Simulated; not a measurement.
# Sensitivity of the G0W0 gap of ZrS2 (1T monolayer)

Aim: change settings of a G0W0 run on ZrS2 (1T monolayer) and see what moves.

Calculated with an electronic-structure code; G0W0 on LDA, plane waves, PAW.

In doubt: GW ran without a cut-off Coulomb interaction for the vacuum (step 5), so the values of those runs are not to be relied on.

## (1) Set-up

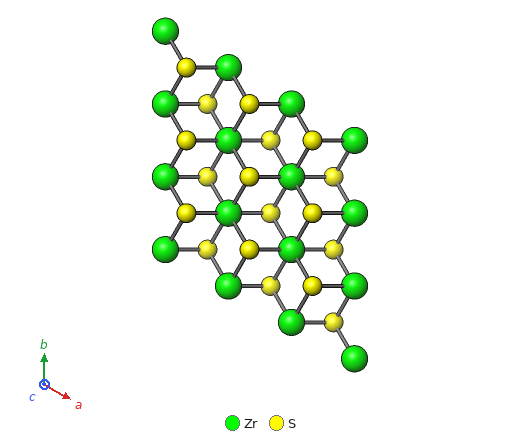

Start, viewed from above; zirconium green, sulfur yellow. 3×3×1 cells are drawn. Some periodic images of atoms are drawn too.

The cell holds 3 atoms: 1 Zr and 2 S. Its edges and angles: a = 3.611 Å, b = 3.611 Å, c = 28.900 Å, α = 90.0°, β = 90.0°, γ = 120.0°. Vacuum lies along c.

Structure file:

```cif
data_structure
_symmetry_space_group_name_H-M 'P 1'
_symmetry_Int_Tables_number 1
_cell_length_a 3.6110
_cell_length_b 3.6110
_cell_length_c 28.9000
_cell_angle_alpha 90.000
_cell_angle_beta 90.000
_cell_angle_gamma 120.000
_cell_volume 326.35
loop_
_atom_site_label
_atom_site_type_symbol
_atom_site_fract_x
_atom_site_fract_y
_atom_site_fract_z
_atom_site_occupancy
Zr1 Zr 0.00000 0.00000 0.50000 1
S2 S 0.33333 0.66667 0.54972 1
S3 S 0.66667 0.33333 0.45028 1
```

The structure was relaxed with LDA. The runs that relaxed it are not among those shown. The default PAW set here is soft_2. Its files were made with PBE. The Coulomb interaction is cut off across the vacuum.

## (2) The base run: 6×6×1 mesh, 397 empty bands, screening to 66 eV

G0W0 replaces the xc potential by the self-energy, built once from these orbitals. Only a window of levels is corrected, while the sums run over the empty bands that the input names.

input.yaml

```yaml
crystal:
  lattice:
    - [3.6110148621, 0.0, 0.0]
    - [-1.8055074311, 3.127230604, 0.0]
    - [0.0, 0.0, 28.9]
  atoms:
    - { symbol: Zr, position: [0.0, 0.0, 0.5] }
    - { symbol: S, position: [0.3333333333, 0.6666666667, 0.5497185751] }
    - { symbol: S, position: [0.6666666667, 0.3333333333, 0.4502814249] }
  periodic: [true, true, false]
kpoints:
  mp_grid: { grid: [6, 6, 1] }
hamiltonian:
  xc: lda
scf:
  occupations: { method: fixed }
gw:
  n_empty_bands: 397
  ecut_chi: 66.0
  qp_bands: [v2, c2]
  qp_kpoints: band_edges
  screening: { model: contour_deformation }
```

Run with:

```sh
> dft run input.yaml --threads 3 --pin off --max-ram 92160MiB --backend cuda --events-out ev --progress --plain --runs-dir out --devices 1 --max-vram 13GiB
```

Numbers of over 12 decimals in the logs are rounded to 6 here.

Output:

```text
GPUs: using 1 of 1 available (devices: 1).
Engine: dft, x86_64-unknown-linux-gnu
Pseudopotentials: kind: paw
Pseudopotential: Zr, paw, valence charge 12, recommended cutoff 420 eV (normal), Zr.paw
Pseudopotential: S, paw, valence charge 6, recommended cutoff 420 eV (normal), S.paw
Functional definition: SPW92
  exchange = slater_x
  correlation = pw_c
device memory: the entry about to start is reckoned to put 2.0 GiB on a device that reports 53.0 GiB free (of which the cap on the GPU budget leaves the run 13.0 GiB)
GPU FFT provider: cuFFT
GPU libraries: cuBLAS 13.8.2, cuFFT 12.4.0, cuSOLVER 12.3.4
Crystal: 3 atoms, lattice volume = 326.353 Å³
Basis set: ecut = 420 eV, 6301 PW (Γ)
Bands: 16, of which v1, the nominal top of the filled ones, is band 12 counted from 1 (11 counted from 0)
Symmetry: 12 space group operations
Space group: P-3m1 (ITA 164), of the structure as read, at distance tolerance 6.9e-5 Å
k-points: 7 of 36
Non-local potential: Zr, projectors of the file, l = 0: 3, l = 1: 2, l = 2: 2, l = 3: 2
Non-local potential: S, projectors of the file, l = 0: 2, l = 1: 2, l = 2: 2
PAW form: soft (Blöchl's): semilocal exchange-correlation on the pseudo side does not see the compensation charge
PAW frozen core: Zr, regenerated for the run's functional, and the local potential with it (the file was generated under x = pbe(κ = 0.804, μ = 0.219515), c = pbe(β = 0.066725))
PAW frozen core: S, regenerated for the run's functional, and the local potential with it (the file was generated under x = pbe(κ = 0.804, μ = 0.219515), c = pbe(β = 0.066725))
PAW one-centre angular grid: Zr, 590 points (default); XC on 64 Gauss nodes
PAW one-centre angular grid: S, 110 points (default); XC on 64 Gauss nodes
Initial density: superposition of atomic densities (neutral atoms: chi_scale 0, normalization atom), corrected by the library's trained network
Initial wavefunctions: pseudopotential atomic-orbital guess
GPU buffer pool allocated for 125000 grid points (all kernels)
GPU transforms: local potential and band sums: pruned to the plane-wave sphere, on 25×25×200
Functional: x = slater, c = lda
SCF iter   1: F=—  HF=-5821.121701 eV  |F-HF|=—  |Δ(HF+E_count)|=         —  Δρ=2.90e-3  dr2=3.78e-2  ethr=1.77e-3  ⟨swp⟩=7.6  Hψ=727  notcnv=0  defer=14
preconditioner: auto → none  [insulator: Δε(μ)=0.898 eV  Ē_g=7.777 eV  n_scr=16 (ndim 8)  ℏωp=8.2 eV  f_vac=0.767  ε∞_Penn≈2.1]
SCF iter   2: F=—  HF=-5821.123230 eV  |F-HF|=—  |Δ(HF+E_count)|=   1.53e-3  Δρ=2.18e-3  dr2=4.20e-2  ethr=1.58e-4  ⟨swp⟩=4.4  Hψ=319  notcnv=0  defer=13
SCF iter   3: F=—  HF=-5821.115401 eV  |F-HF|=—  |Δ(HF+E_count)|=   7.83e-3  Δρ=9.21e-4  dr2=3.58e-3  ethr=1.58e-4  ⟨swp⟩=2.4  Hψ=174  notcnv=0  defer=13
[...]
--- Per-component energies (eV) ---
  E_band       = -487.953596
  E_kinetic    = 549.604399
  E_local      = -28193.020448  (includes V_loc(G=0)·N_el)
  E_nonlocal   = 140.914565
  E_hartree    = 13737.869769
  E_xc         = -354.138601
  E_vxc        = -367.506972  (∫ρ·V_xc dr)
  E_paw        = -3986.162752  (= ΣΔE_a)
  E_vpaw       = -93.685665  (= ΣTr[D̂ρ^β])
  E_aug_tail   = 0.000024  (compensation charges beyond the density's cutoff)
  E_ewald      = 12283.141148
  E_core_change = 0.676796  (= ΣΔE_core)
  E_smearing   = -0.000000  (= −TS)
  E_closure    = -0.000000  (closes the sum)
  Σ components = -5821.115101   (vs F -5821.115101, Δ=0.00e0)
--- Band table (eV; the first three rows and the last of 7) ---
  k-point 0: bands = [... 8 lower, -9.2770, -7.4844, -6.5022, -6.5022, -4.9458, -4.9458, -3.9812, -1.1380]
  k-point 1: bands = [... 8 lower, -9.1130, -8.0129, -7.1335, -7.0019, -4.9320, -4.1394, -3.5951, -1.9962]
  k-point 2: bands = [... 8 lower, -9.0468, -8.9850, -7.5148, -7.3627, -5.3421, -3.3539, -3.0351, -1.2394]
  k-point 6: bands = [... 8 lower, -9.7819, -8.4246, -8.4246, -8.1579, -4.1755, -3.3455, -3.3455, -1.0854]
--- G₀W₀: contour deformation, 7 samples at zero and on the imaginary axis and 2 off it, 36 q-points, 397 empty bands' worth ---
  eigenvalues of the whole cell's RPA ε∞ on this k-mesh (on a slab, of 1 + 4πα/V) = 1.1572, 3.7846, 3.7846; static W/v taken at q = 0 is 0.479250
  gw.qp_kpoints: band_edges: 6 of 7 stored k-points solved, in 1 pass; an edge of the gap read off the rows below is read off those points alone
    valence top: of the k-points left out ik 6 came nearest to being solved in a further pass, in band 12 (counted from 1, as in the quasiparticle table): it holds the edge there only if its correction is more favourable than any solved in that band by at least 1.656 eV; those differ by 0.093 eV
    conduction bottom: of the k-points left out ik 6 came nearest to being solved in a further pass, in band 13 (counted from 1, as in the quasiparticle table): it holds the edge there only if its correction is more favourable than any solved in that band by at least 1.348 eV; those differ by 0.150 eV
    ik  band        ε_KS         Σx   Σc(E_QP)       V_xc       Z   E_QP_lin       E_QP  E_QP is
     0    11     -6.5022   -18.1489     1.7551   -16.1531  0.7077    -6.7451    -6.7428  root
     0    12     -6.5022   -18.1489     1.7551   -16.1531  0.7077    -6.7451    -6.7428  root
     0    13     -4.9458   -10.5045    -4.7594   -16.2747  0.7107    -3.8725    -3.9350  root
     0    14     -4.9458   -10.5045    -4.7594   -16.2747  0.7107    -3.8725    -3.9350  root
     1    11     -7.1335   -17.6075     1.6196   -15.7752  0.7021    -7.3481    -7.3462  root
     1    12     -7.0019   -17.5295     2.1312   -15.0767  0.6954    -7.3283    -7.3235  root
     1    13     -4.9320   -10.3377    -4.4720   -15.7432  0.7101    -3.9428    -3.9985  root
     1    14     -4.1394   -11.0067    -4.8537   -16.8204  0.6948    -3.1150    -3.1795  root
[...]
5    11     -8.4146   -17.9519     2.4710   -15.1923  0.6700    -8.7070    -8.7031  root
     5    12     -7.6898   -17.8886     2.4043   -15.1508  0.6828    -8.0295    -8.0232  root
     5    13     -4.7112   -10.4539    -4.3546   -15.6925  0.7041    -3.7766    -3.8272  root
     5    14     -3.4618   -10.5844    -5.2677   -16.8270  0.6826    -2.4269    -2.4870  root
[key lines of the parts left out:]
SCF converged after 8 iterations
Free energy (F): -5821.115101 eV
Fermi energy:    -6.502166 eV
```

The job ended after 21 s (1 × NVIDIA H100 80GB HBM3 (shared by 6 runs) with 3 threads of AMD EPYC 7R13 (Zen 3), shared host; peak memory 1.7 GiB; 22 s of CPU time).

This step gave:

| Quantity | Value |
| --- | --- |
| bands summed | 409 |
| plane waves in the screening matrix | 417 |
| q-points in the mesh | 36 |
| G0W0 gap on the mesh | 2.079 eV |
| k of the valence top | 0, 0, 0 |
| k of the conduction bottom | 0, -0.5, 0 |
| starting gap on the mesh | 0.9784 eV |
| Z at the valence top | 0.7077 |
| Z at the conduction bottom | 0.7136 |
| least direct G0W0 gap on the computed points | 2.808 eV |

The gap on the mesh goes from 0.98 eV to 2.08 eV, a correction of +1.10 eV. Between the two edge states, bare exchange in place of the xc potential would open the gap by 6.81 eV, and correlation takes back 5.71 eV.

## (3) Variant: frequency model

Changes to input.yaml since step 2:

```diff
@@ -21,2 +21,2 @@
   qp_kpoints: band_edges
-  screening: { model: contour_deformation }
+  screening: { model: godby_needs }
```

Output:

```text
GPUs: using 1 of 1 available (devices: 1).
[...]
GPU FFT provider: cuFFT
GPU libraries: cuBLAS 13.8.2, cuFFT 12.4.0, cuSOLVER 12.3.4
Crystal: 3 atoms, lattice volume = 326.353 Å³
Basis set: ecut = 420 eV, 6301 PW (Γ)
Bands: 16, of which v1, the nominal top of the filled ones, is band 12 counted from 1 (11 counted from 0)
[... 1 set-up line as in the run before ...]
[...]
k-points: 7 of 36
[...]
GPU buffer pool allocated for 125000 grid points (all kernels)
[...]
SCF iter   1: F=—  HF=-5821.121701 eV  |F-HF|=—  |Δ(HF+E_count)|=         —  Δρ=2.90e-3  dr2=3.78e-2  ethr=1.77e-3  ⟨swp⟩=7.6  Hψ=727  notcnv=0  defer=14
[...]
SCF iter   8: F=-5821.115101 eV  HF=-5821.115101 eV  |F-HF|=7.53e-9  |Δ(HF+E_count)|=   9.64e-9  Δρ=1.59e-6  dr2=9.57e-9  ethr=4.17e-10  ⟨swp⟩=11.7  Hψ=598  notcnv=0
SCF 1 converged in 8 iterations: F = -5821.115101 eV  dr2 = 9.57e-9
[...]
0    11     -6.5022   -18.1489     1.7653   -16.1531  0.7620    -6.7331    -6.7326  root
     0    12     -6.5022   -18.1489     1.7653   -16.1531  0.7620    -6.7331    -6.7326  root
     0    13     -4.9458   -10.5045    -4.6470   -16.2747  0.7756    -3.8092    -3.8226  root
     0    14     -4.9458   -10.5045    -4.6470   -16.2747  0.7756    -3.8092    -3.8226  root
     1    11     -7.1335   -17.6075     1.6064   -15.7752  0.7617    -7.3598    -7.3594  root
     1    12     -7.0019   -17.5295     2.1132   -15.0767  0.7596    -7.3427    -7.3415  root
     1    13     -4.9320   -10.3377    -4.3651   -15.7432  0.7740    -3.8815    -3.8916  root
     1    14     -4.1394   -11.0067    -4.6887   -16.8204  0.7691    -3.0025    -3.0145  root
[...]
5    11     -8.4146   -17.9519     2.3964   -15.1923  0.7527    -8.7790    -8.7778  root
     5    12     -7.6898   -17.8886     2.3586   -15.1508  0.7550    -8.0705    -8.0690  root
     5    13     -4.7112   -10.4539    -4.2381   -15.6925  0.7715    -3.7017    -3.7108  root
     5    14     -3.4618   -10.5844    -5.0678   -16.8270  0.7665    -2.2755    -2.2870  root
[key lines of the parts left out:]
SCF converged after 8 iterations
Free energy (F): -5821.115101 eV
Fermi energy:    -6.502166 eV
```

The job ended after 30 s (1 × NVIDIA H100 80GB HBM3 (shared by 6 runs) with 3 threads; peak memory 2 GiB; 37 s of CPU time).

The G0W0 gap on the mesh is 2.145 eV.

Against the base:

```csv
setting,base,variant
frequency model,contour deformation,plasmon pole
```

```csv
quantity,variant,base
starting gap on the mesh,0.978,0.978
G0W0 gap on the mesh,2.145,2.079
least direct G0W0 gap on the computed points,2.910,2.808
Z at the valence top,0.762,0.708
Z at the conduction bottom,0.774,0.714
```

## (4) Variant: taller cell

The cell differs from the one that the last finished run ended in (c 28.900 → 40.900 Å).

input.yaml

```yaml
crystal:
  lattice:
    - [3.6110148621, 0.0, 0.0]
    - [-1.8055074311, 3.127230604, 0.0]
    - [0.0, 0.0, 40.9]
  atoms:
    - { symbol: Zr, position: [0.0, 0.0, 0.5] }
    - { symbol: S, position: [0.3333333333, 0.6666666667, 0.5351312181] }
    - { symbol: S, position: [0.6666666667, 0.3333333333, 0.4648687819] }
  periodic: [true, true, false]
kpoints:
  mp_grid: { grid: [6, 6, 1] }
hamiltonian:
  xc: lda
scf:
  occupations: { method: fixed }
gw:
  n_empty_bands: 562
  ecut_chi: 66.0
  qp_bands: [v2, c2]
  qp_kpoints: band_edges
  screening: { model: contour_deformation }
```

Output:

```text
GPUs: using 1 of 1 available (devices: 1).
[...]
GPU FFT provider: cuFFT
GPU libraries: cuBLAS 13.8.2, cuFFT 12.4.0, cuSOLVER 12.3.4
Crystal: 3 atoms, lattice volume = 461.862 Å³
Basis set: ecut = 420 eV, 8885 PW (Γ)
Bands: 16, of which v1, the nominal top of the filled ones, is band 12 counted from 1 (11 counted from 0)
[... 1 set-up line as in the run before ...]
[...]
k-points: 7 of 36
[...]
GPU buffer pool allocated for 180000 grid points (all kernels)
[...]
SCF iter   1: F=—  HF=-5821.121889 eV  |F-HF|=—  |Δ(HF+E_count)|=         —  Δρ=2.43e-3  dr2=3.74e-2  ethr=1.77e-3  ⟨swp⟩=7.3  Hψ=719  notcnv=0  defer=13
[...]
SCF iter   9: F=-5821.115126 eV  HF=-5821.115126 eV  |F-HF|=2.33e-8  |Δ(HF+E_count)|=   5.17e-8  Δρ=1.43e-6  dr2=2.66e-8  ethr=4.17e-10  ⟨swp⟩=12.6  Hψ=554  notcnv=0
SCF 1 converged in 9 iterations: F = -5821.115126 eV  dr2 = 2.66e-8
[...]
0    11     -6.5022   -18.1488     1.7526   -16.1531  0.7077    -6.7477    -6.7454  root
     0    12     -6.5022   -18.1488     1.7526   -16.1531  0.7077    -6.7477    -6.7454  root
     0    13     -4.9460   -10.5046    -4.7616   -16.2748  0.7107    -3.8751    -3.9374  root
     0    14     -4.9460   -10.5046    -4.7616   -16.2748  0.7107    -3.8751    -3.9374  root
     1    11     -7.1336   -17.6074     1.6171   -15.7752  0.7021    -7.3507    -7.3487  root
     1    12     -7.0020   -17.5295     2.1297   -15.0767  0.6953    -7.3298    -7.3249  root
     1    13     -4.9322   -10.3378    -4.4737   -15.7433  0.7101    -3.9450    -4.0004  root
     1    14     -4.1396   -11.0068    -4.8558   -16.8204  0.6948    -3.1177    -3.1817  root
[...]
5    11     -8.4146   -17.9519     2.4690   -15.1923  0.6700    -8.7091    -8.7052  root
     5    12     -7.6898   -17.8886     2.4027   -15.1508  0.6827    -8.0312    -8.0248  root
     5    13     -4.7114   -10.4540    -4.3562   -15.6925  0.7040    -3.7785    -3.8289  root
     5    14     -3.4619   -10.5845    -5.2699   -16.8270  0.6826    -2.4295    -2.4893  root
[key lines of the parts left out:]
SCF converged after 9 iterations
Free energy (F): -5821.115126 eV
Fermi energy:    -6.502234 eV
```

Wall time 35 s (1 × NVIDIA H100 80GB HBM3 (shared by 6 runs) with 3 threads); peak memory 2.2 GiB.

The G0W0 gap on the mesh is 2.080 eV.

Against the base:

```csv
setting,base,variant
empty bands,397,562
cell height (Å),28.9,40.9
```

```csv
quantity,variant,base
starting gap on the mesh,0.978,0.978
G0W0 gap on the mesh,2.080,2.079
least direct G0W0 gap on the computed points,2.808,2.808
Z at the valence top,0.708,0.708
Z at the conduction bottom,0.714,0.714
```

## (5) Variant: repeated sheets, Coulomb interaction not cut

The cell differs from the one that the last finished run ended in (c 40.900 → 14.800 Å).

input.yaml

```yaml
crystal:
  lattice:
    - [3.6110148621, 0.0, 0.0]
    - [-1.8055074311, 3.127230604, 0.0]
    - [0.0, 0.0, 14.8]
  atoms:
    - { symbol: Zr, position: [0.0, 0.0, 0.5] }
    - { symbol: S, position: [0.3333333333, 0.6666666667, 0.5970855959] }
    - { symbol: S, position: [0.6666666667, 0.3333333333, 0.4029144041] }
  periodic: [true, true, true]
kpoints:
  mp_grid: { grid: [6, 6, 1] }
hamiltonian:
  xc: lda
scf:
  occupations: { method: fixed }
gw:
  n_empty_bands: 203
  ecut_chi: 66.0
  qp_bands: [v2, c2]
  qp_kpoints: band_edges
  screening: { model: contour_deformation }
```

Output:

```text
GPUs: using 1 of 1 available (devices: 1).
[...]
GPU FFT provider: cuFFT
GPU libraries: cuBLAS 13.8.2, cuFFT 12.4.0, cuSOLVER 12.3.4
Crystal: 3 atoms, lattice volume = 167.129 Å³
Basis set: ecut = 420 eV, 3205 PW (Γ)
Bands: 16, of which v1, the nominal top of the filled ones, is band 12 counted from 1 (11 counted from 0)
[... 1 set-up line as in the run before ...]
[...]
k-points: 7 of 36
[...]
GPU buffer pool allocated for 62500 grid points (all kernels)
[...]
SCF iter   1: F=—  HF=-5821.120163 eV  |F-HF|=—  |Δ(HF+E_count)|=         —  Δρ=4.01e-3  dr2=3.55e-2  ethr=1.77e-3  ⟨swp⟩=5.3  Hψ=569  notcnv=0  defer=12
[...]
SCF iter   8: F=-5821.115115 eV  HF=-5821.115115 eV  |F-HF|=1.05e-8  |Δ(HF+E_count)|=   1.99e-8  Δρ=1.84e-6  dr2=1.26e-8  ethr=4.17e-10  ⟨swp⟩=6.4  Hψ=443  notcnv=0
SCF 1 converged in 8 iterations: F = -5821.115115 eV  dr2 = 1.26e-8
[...]
G₀W₀ screening: q 1/7
[...]
0    11     -1.1049   -18.1679     1.8508   -16.1531  0.7117    -1.2698    -1.2689  root
     0    12     -1.1049   -18.1679     1.8508   -16.1531  0.7117    -1.2698    -1.2689  root
     0    13      0.4514   -10.5115    -4.7726   -16.2748  0.7148     1.4970     1.4421  root
     0    14      0.4514   -10.5115    -4.7726   -16.2748  0.7148     1.4970     1.4421  root
     1    11     -1.7362   -17.6237     1.7147   -15.7752  0.7060    -1.8707    -1.8700  root
     1    12     -1.6047   -17.5678     2.2381   -15.0769  0.6989    -1.8601    -1.8575  root
     1    13      0.4652   -10.3318    -4.4959   -15.7433  0.7141     1.4275     1.3808  root
     1    14      1.2578   -11.0027    -4.8774   -16.8204  0.6977     2.2550     2.1981  root
[...]
5    11     -3.0173   -17.9654     2.5598   -15.1923  0.6731    -3.2324    -3.2305  root
     5    12     -2.2925   -17.9153     2.5021   -15.1508  0.6861    -2.5585    -2.5550  root
     5    13      0.6860   -10.4356    -4.3906   -15.6925  0.7079     1.5953     1.5524  root
     5    14      1.9354   -10.5726    -5.3013   -16.8271  0.6879     2.9503     2.8885  root
[key lines of the parts left out:]
SCF converged after 8 iterations
Free energy (F): -5821.115115 eV
Fermi energy:    -1.104890 eV
```

Wall time 11 s (1 × NVIDIA H100 80GB HBM3 (shared by 6 runs) with 3 threads); peak memory 1.2 GiB; 9.6 s of CPU time.

Against the base:

```csv
setting,base,variant
empty bands,397,203
cell height (Å),28.9,14.8
Coulomb cut-off,across the vacuum,none
```

```csv
quantity,variant,base
starting gap on the mesh,0.978,0.978
G0W0 gap on the mesh,1.985,2.079
least direct G0W0 gap on the computed points,2.711,2.808
Z at the valence top,0.712,0.708
Z at the conduction bottom,0.718,0.714
```

## (6) What came out

| Item | Value |
| --- | --- |
| base | 2.08 eV, 21 s |
| frequency model | 2.14 eV, 30 s |
| taller cell | 2.08 eV, 35 s |
| repeated sheets, Coulomb interaction not cut | 1.99 eV, 11 s |

**Reading.** Frequency model: the gap moves by +0.07 eV. Taller cell: the gap moves by +0.001 eV. The variant differs from the base in empty bands and cell height together, so the change can't be laid to one of them. Repeated sheets, Coulomb interaction not cut: the gap moves by −0.09 eV; such settings are too crude to quote. The variant differs from the base in empty bands, cell height and Coulomb cut-off together, so the change can't be laid to one of them. All runs here use a coarse mesh and modest cutoffs; they test settings and are not final values. The mesh in the plane is coarse for a sheet; gap and any exciton binding can still move on denser ones. The many-body steps are scalar-relativistic: spin-orbit coupling is not in them.

[Paths, hosts, dates, memory and timing lines, banners, echoed tables and standing remarks are left out of the program output.]

[Logs are printed without paths, hosts, clocks, repeated set-up lines and the standing remarks that a program may print on its own settings, such as how far it seeks lower states.]

[Runs of the session that timed out or met a known fault of the program may be left out.]

[Cells called generated may have been cut or substituted from an entry of the Crystallography Open Database or the Materials Project.]

[Hosts, paths, dates, database ids (printed as entryN), source tags and the programs' standing remarks are cut or masked in the printed files.]
